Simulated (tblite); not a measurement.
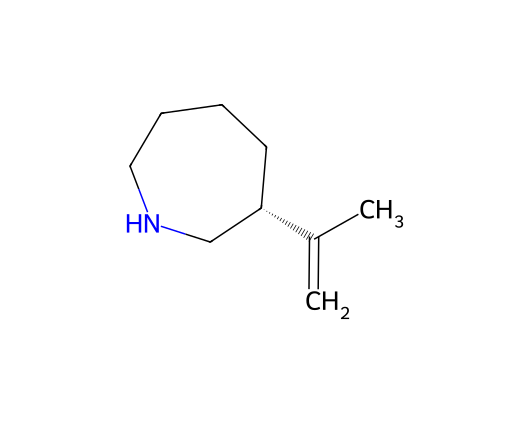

Figure made from data computed with tblite.

2D structure.

### Transcribe the drawing into SMILES.

C=C(C)[C@H]1CCCCNC1

### Give the formula, hydrogens included.

C9H17N.

### An optimisation with GFN2-xTB gave a structure of which point group?

C1.

Cost: the GFN2-xTB harmonic vibrations run behind this (27 atoms in its input) took 2.2 s of wall time on one thread of Arm Neoverse N1, with a peak memory of 0.18 GiB. The host was shared with other jobs.
